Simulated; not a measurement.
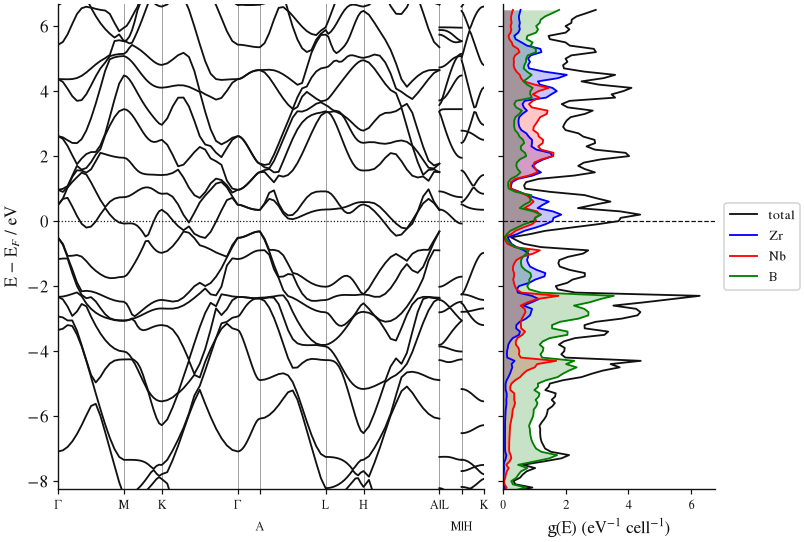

Band structure and density of states. Energies are counted from the Fermi level. The partial curves are projected on Löwdin-orthogonalised atomic shells.

Question: What lattice type does the k path imply?

Answer: A hexagonal (primitive) lattice: the path Γ–M–K–Γ–A–L–H–A|L–M|H–K runs through the special points of its Brillouin zone.

Calculation on ZrNbB4, space group P-6m2, 6 atoms in the cell.

Level of theory: DFT PBE, scalar-relativistic, plane waves, PAW, no spin polarisation, 12×12×6 k mesh, 420 eV cutoff, Gaussian smearing of 0.1 eV.

Question: Does this material conduct, going by its bands?

Answer: A metal: 2 bands cross the Fermi level along this path.

Question: Where is the tallest peak in the window, and which states make it?

Answer: The tallest peak in the window is at −2.3 eV; by projected weight it is B (55 %), Nb (25 %) and Zr (20 %).

Question: Which levels at H lie nearest to the Fermi level?

Answer: At H the nearest levels lie 2.25 eV below and 0.51 eV above the Fermi level.

The structure is an invented one, so it need not be a known or stable phase.

Time and hardware: a run of the PBE single point behind this (6 atoms in its input) needed 95 s (wall time) on one thread of Arm Neoverse V2, with a peak memory of 0.47 GiB. The command was `dft run input.yaml --threads 1 --pin off --max-ram 2560MiB --backend cpu --events-out ev --progress --plain --runs-dir out`. The host was shared, so the time is rough. The program was a development build.
